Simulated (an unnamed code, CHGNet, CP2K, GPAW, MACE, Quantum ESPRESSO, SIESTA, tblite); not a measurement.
# tblite runs on random packing of Na45P55 (at. %) (65 atoms)

How near does tblite come to plane waves for random packing of Na45P55 (at. %) (65 atoms)?

Program: tblite 0.8.0. Level of theory: the method is named at each step. Results are calculated unless marked as measured.

## (1) Set-up

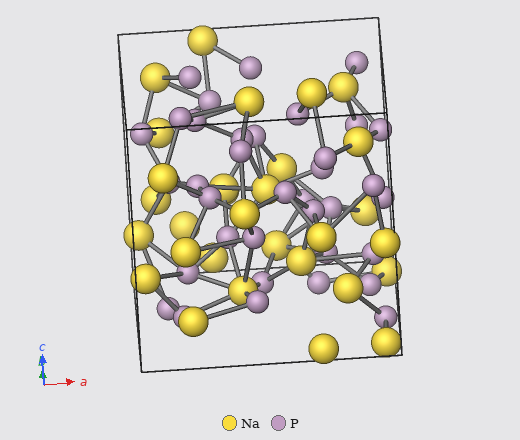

The cell as given, slightly off an axis (sodium yellow, phosphorus pink). Bonds to atoms that aren't drawn are left out. Some periodic images of atoms are drawn too.

The cell holds 65 atoms: 29 Na and 36 P. Its edges and angles: a = 11.120 Å, b = 11.120 Å, c = 11.120 Å, α = 90.0°, β = 90.0°, γ = 90.0°. 65 atoms (29 Na, 36 P) packed at random in a cube at 2.15 g/cm³ and pushed apart as soft spheres; a start for melting by ab initio MD, not an equilibrated structure. Then every atom was moved at random, 0.05 Å r.m.s. a Cartesian component.

The yardstick, on the same geometry:

| Quantity | Value |
| --- | --- |
| method | Kohn-Sham DFT, PBE, SSSP efficiency 1.3.0 pseudopotentials, plane waves (Quantum ESPRESSO 7.5); sssp-pbe-1.3.0-efficiency, cutoffs 45/360 Ry, Γ point |
| r.m.s. force component | 0.7847 eV/Å |
| longest force | 2.947 eV/Å |
| pressure | 3.152 GPa |
| time | 2.7 min on 4 MPI ranks of Arm Neoverse V1, shared host |
| CPU time | 11 min |

## (2) GFN1-xTB

Method: GFN1-xTB tight binding, diagonalisation.

The input, run.py:

```python
import numpy as np
from ase.io import read
from tblite.ase import TBLite

atoms = read("structure.xyz")
atoms.calc = TBLite(method="GFN1-xTB", electronic_temperature=580, accuracy=1.0, max_iterations=250, mixer_damping=0.1, verbosity=1)
energy = atoms.get_potential_energy()
forces = atoms.get_forces()
print(f"energy {energy:.6f} eV")
print("forces (eV/A)")
for i, (a, f) in enumerate(zip(atoms, forces)):
    print(f"{i:4d} {a.symbol:2s} {f[0]:10.5f} {f[1]:10.5f} {f[2]:10.5f}")
stress = -atoms.get_stress(voigt=False) * 160.21766
print("stress (GPa, compression positive)")
for row in stress:
    print(" ".join(f"{x:10.4f}" for x in row))
print("charges (e)")
print(np.array2string(atoms.get_charges(), precision=4, suppress_small=True, max_line_width=110, threshold=100000))
```

The input, structure.xyz:

```xyz
65
Lattice="11.11950 0.00000 0.00000 0.00000 11.11950 0.00000 0.00000 0.00000 11.11950" Properties=species:S:1:pos:R:3 pbc="T T T"
Na 10.77546 8.66354 0.47436
Na 4.80418 0.28655 6.80591
Na 10.49369 0.71209 0.35471
Na 2.33509 11.10126 2.16808
Na 6.15253 8.28036 2.13061
Na 8.01694 3.42447 10.89188
Na 9.86366 3.52210 8.49886
Na 4.56611 3.46317 2.04855
Na 1.15910 9.09842 4.27245
Na 1.43909 1.41785 8.24389
Na 2.20689 0.71587 5.07561
Na 9.02459 1.89209 2.48043
Na 4.08453 9.97786 4.13523
Na 5.32224 3.83589 10.53195
Na 8.00871 0.22795 5.54429
Na 0.44133 2.01986 3.46072
Na 10.70152 0.11108 5.13499
Na 3.57692 10.67550 10.77135
Na 4.05517 7.50911 5.19181
Na 6.59119 8.92518 5.38328
Na 0.30301 6.49034 3.71013
Na 5.84497 5.57721 5.78347
Na 1.46355 9.92838 6.97871
Na 3.42670 8.61583 1.62489
Na 10.04725 10.36871 2.62543
Na 9.41166 7.61441 9.42500
Na 1.45465 9.44946 9.69520
Na 7.80922 0.19593 0.45267
Na 7.12437 3.96110 3.06287
P 5.52750 9.10743 9.99721
P 2.34666 2.68625 10.42620
P 5.12509 0.85298 2.53636
P 5.50237 7.84103 7.36044
P 7.76241 3.27925 5.57042
P 7.38035 6.04089 8.95531
P 10.06493 10.11541 9.52452
P 8.39467 1.25150 8.73659
P 7.85393 8.73448 0.12843
P 10.76078 3.60761 5.85620
P 4.81007 1.18968 9.33382
P 3.39756 2.45819 6.80725
P 8.56524 7.93287 3.82622
P 2.97791 4.50462 9.58156
P 1.99384 2.43473 1.43886
P 8.27502 5.70530 6.56473
P 10.20981 4.23442 3.07365
P 4.93672 5.10819 8.33540
P 3.70391 9.50006 8.43281
P 5.14288 2.07412 5.00544
P 2.91442 4.63416 6.51225
P 8.23054 6.25717 2.47131
P 7.46497 10.28787 3.31784
P 4.07596 5.42865 3.77752
P 1.36014 5.56475 0.64004
P 10.35893 0.13633 7.78621
P 6.60654 2.04710 6.98749
[... 5 atom lines left out ...]
P 10.00344 6.23726 0.87221
P 5.42609 5.73333 1.46911
P 1.72052 6.44420 6.07314
P 2.28028 4.52797 2.62965
```

Run with:

```console
> OMP_NUM_THREADS=1 python run.py > output.txt
```

The log of the run:

```text
------------------------------------------------------------
  cycle        total energy    energy error   density error
------------------------------------------------------------
      1     -97.74996940448  -9.7720942E+01   4.8558006E-01
      2     -100.8683340453  -3.1183646E+00   4.1585534E-01
      3     -101.5937924972  -7.2545845E-01   3.8100945E-01
      4     -101.8653160148  -2.7152352E-01   3.2011898E-01
      5     -101.8011097988   6.4206216E-02   2.5479093E-01
      6     -102.2101082315  -4.0899843E-01   1.4127654E-01
      7     -102.6930301187  -4.8292189E-01   4.9464142E-02
      8     -102.8001538054  -1.0712369E-01   2.3121943E-02
      9     -102.8074463351  -7.2925297E-03   1.6934512E-02
     10     -102.8088436602  -1.3973251E-03   1.3581419E-02
     11     -102.8104993478  -1.6556876E-03   9.2463603E-03
     12     -102.8120279834  -1.5286356E-03   5.3654553E-03
     13     -102.8121514273  -1.2344389E-04   4.4070534E-03
     14     -102.8121574705  -6.0431798E-06   2.7409687E-03
     15     -102.8121356983   2.1772207E-05   1.4213276E-03
     16     -102.8122163951  -8.0696846E-05   6.8405603E-04
     17     -102.8122263576  -9.9625257E-06   4.4607007E-04
     18     -102.8122271111  -7.5344097E-07   3.1294368E-04
     19     -102.8122275127  -4.0167097E-07   1.2087150E-04
     20     -102.8122279881  -4.7534571E-07   6.5578154E-05
     21     -102.8122280349  -4.6818144E-08   4.5041786E-05
     22     -102.8122280442  -9.3056940E-09   3.0388537E-05
     23     -102.8122280471  -2.8729659E-09   1.4384380E-05
------------------------------------------------------------
energy -2797.663225 eV
forces (eV/A)
   0 Na   -0.00782   -0.55598    0.71435
   1 Na    0.23774   -0.82663    0.64885
   2 Na    1.12844    0.81481   -1.12585
   3 Na   -0.25339    0.46268   -0.14692
   4 Na    0.59960   -0.35616   -0.29233
   5 Na    0.26042    0.30906   -0.26226
   6 Na   -0.19963   -0.18257   -0.22129
   7 Na   -0.51388   -1.08391    0.34233
   8 Na    0.10111   -0.81237   -0.22829
   9 Na    0.24916    0.89243    0.33253
  10 Na    1.38396    1.18946    0.42799
  11 Na   -1.14750    0.46143    0.30838
  12 Na    1.10173    0.72288   -0.21200
  13 Na   -0.29774    0.03922   -0.53030
  14 Na   -0.38584    0.70843    1.10782
  15 Na    0.45431    1.74863   -0.30744
  16 Na   -1.02109    0.07389    1.24938
  17 Na    0.82660    0.74904    0.35103
  18 Na   -0.92666   -0.36641    0.51260
  19 Na    0.77570   -0.42419    0.19231
  20 Na   -0.52399   -0.89721   -0.20059
  21 Na    0.34115   -1.11351    0.37030
  22 Na    0.30587   -0.59475    0.15298
  23 Na    0.02090   -1.44671   -0.45018
[...]
57 P     1.03650    2.13752    1.99866
  58 P     0.43030    0.76525    0.40840
  59 P    -0.83351   -1.93229   -0.90702
  60 P     0.06750    1.57421   -1.36835
  61 P    -0.09837   -1.81545    0.89038
  62 P    -0.04583    0.79773    1.85410
  63 P    -0.48890    0.20923    1.49740
  64 P    -0.97530    0.33690   -0.20990
stress (GPa, compression positive)
   -0.6068     0.1768    -0.0787
    0.1768    -0.3964    -0.6552
   -0.0787    -0.6552    -0.9940
charges (e)
[ 0.2554  0.3706  0.2154  0.0171  0.3735  0.2976  0.3946  0.3951  0.0029  0.3596  0.1652  0.2319  0.1374
  0.3723  0.3754  0.2396  0.162   0.306   0.283   0.3317  0.3806  0.4242  0.2805  0.1835  0.0775  0.4439
  0.3186  0.2966  0.3518 -0.1157 -0.1428 -0.4705 -0.2618 -0.1854 -0.2007 -0.2941 -0.2822 -0.3535 -0.2893
 -0.3564 -0.2418 -0.2852 -0.0512 -0.2385 -0.1543 -0.2605 -0.1073 -0.3157 -0.2065 -0.0593 -0.1211 -0.4699
 -0.2688 -0.0687 -0.1919 -0.1319 -0.2535 -0.2676 -0.2431 -0.1348 -0.1538 -0.1822 -0.3942 -0.1841 -0.105 ]
```

Banners, paths, timers and routine set-up lines are dropped from the logs unmarked, and long logs keep their key lines alone; longer cuts are marked.

Against the reference:

```yaml
r_m_s_force_component: 0.8961 eV/Å
r_m_s_difference_of_force_components: 371.2 meV/Å
longest_difference_of_force_vectors: 1138 meV/Å
force_difference_over_r_m_s_force: 47.31 %
slope_of_forces_against_the_reference_s: 1.04
correlation_of_force_components: 0.9108
pressure: -0.6657 GPa
pressure_difference: -3.818 GPa
```

Length of the force difference by element (eV/Å):

| element | atoms | mean | most |
| --- | --- | --- | --- |
| Na | 29 | 0.62 | 1.1 |
| P | 36 | 0.58 | 1.0 |

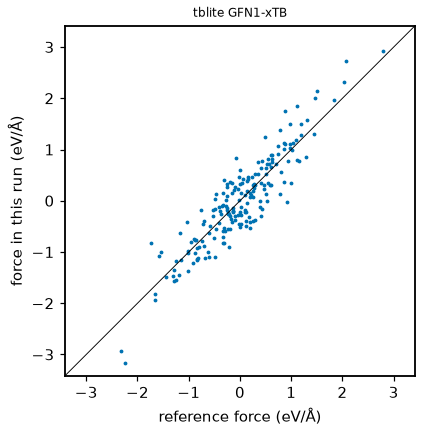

Force components against those of the reference; the line marks equality.

A closer look about P64, picked at random: 10 atoms, nearest first, numbered in the order of the input, with positions taken from that point.

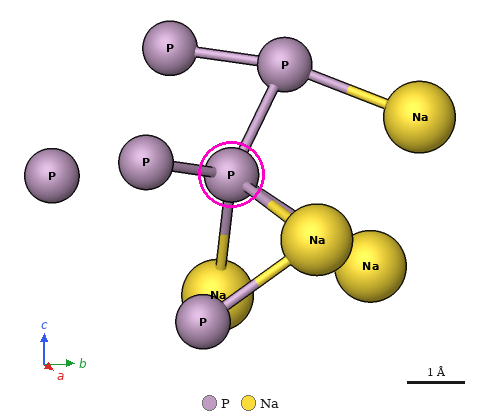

The atoms of the table, within 3.6 Å (arrows a, b, c point along x, y, z); some may hide others; the central atom is ringed.

| atom | x | y | z | distance (Å) | Mulliken charge (e) | Fx | Fy | Fz (eV/Å) |
| --- | --- | --- | --- | --- | --- | --- | --- | --- |
| P64 | 0.00 | 0.00 | 0.00 | 0.00 | -0.18 | -0.49 | 0.21 | 1.50 |
| P50 | 1.19 | -1.81 | 0.44 | 2.21 | -0.06 | 1.07 | 0.11 | 0.32 |
| P60 | -1.01 | 1.18 | 1.81 | 2.39 | -0.13 | -0.83 | -1.93 | -0.91 |
| Na19 | 2.33 | 1.06 | -0.88 | 2.71 | 0.28 | -0.93 | -0.37 | 0.51 |
| Na21 | -1.42 | 0.05 | -2.36 | 2.76 | 0.38 | -0.52 | -0.90 | -0.20 |
| P61 | -1.98 | -0.70 | 2.03 | 2.92 | -0.15 | 0.07 | 1.57 | -1.37 |
| Na9 | -0.56 | 2.65 | -1.80 | 3.26 | 0.00 | 0.10 | -0.81 | -0.23 |
| P53 | 2.36 | -1.02 | -2.30 | 3.44 | -0.27 | -0.18 | -0.72 | -2.94 |
| P39 | -2.08 | -2.84 | -0.22 | 3.52 | -0.29 | -1.55 | 0.11 | -1.35 |
| Na23 | -0.26 | 3.48 | 0.91 | 3.61 | 0.28 | 0.31 | -0.59 | 0.15 |

Atoms are counted from 1 here, from 0 in the log.

Forces lie 47 % from the reference's.

## (3) Summary of results

| Quantity | Value |
| --- | --- |
| force difference from the reference | tblite GFN1-xTB, 47 % |

Tight binding differs by 47 % (tblite GFN1-xTB); it is another model, with fitted parameters of its own, and the xTB methods hold dispersion. Its pressure misses by -3.8 GPa. Periodic xTB results under one method name differ between programs and library versions. The reference's pressure holds the uncorrected Pulay stress of its 45 Ry basis, so small pressure differences, and their order, may be the reference's own error. The electron count is odd in QE PBE, sssp-1.3.0-efficiency, 45/360 Ry, and they have no spin polarisation, so the unpaired electron is spread evenly over both spins. The reference's pressure of 3.2 GPa belongs to a cell and atoms that aren't relaxed at this level. The electronic-structure runs sample only Γ, in a cell whose shortest periodic width is 11 Å, which is coarse for a cell with partly filled levels.

[Also dropped from logs without a mark: logging warnings of Python, and SIESTA's first energy breakdown and zero terms.]

[Logs are printed without paths, hosts, clocks, repeated set-up lines and the standing remarks that a program may print on its own settings, such as how far it seeks lower states.]

[Hosts, paths, dates, database ids (printed as entryN), source tags and the programs' standing remarks are cut or masked in the printed files.]
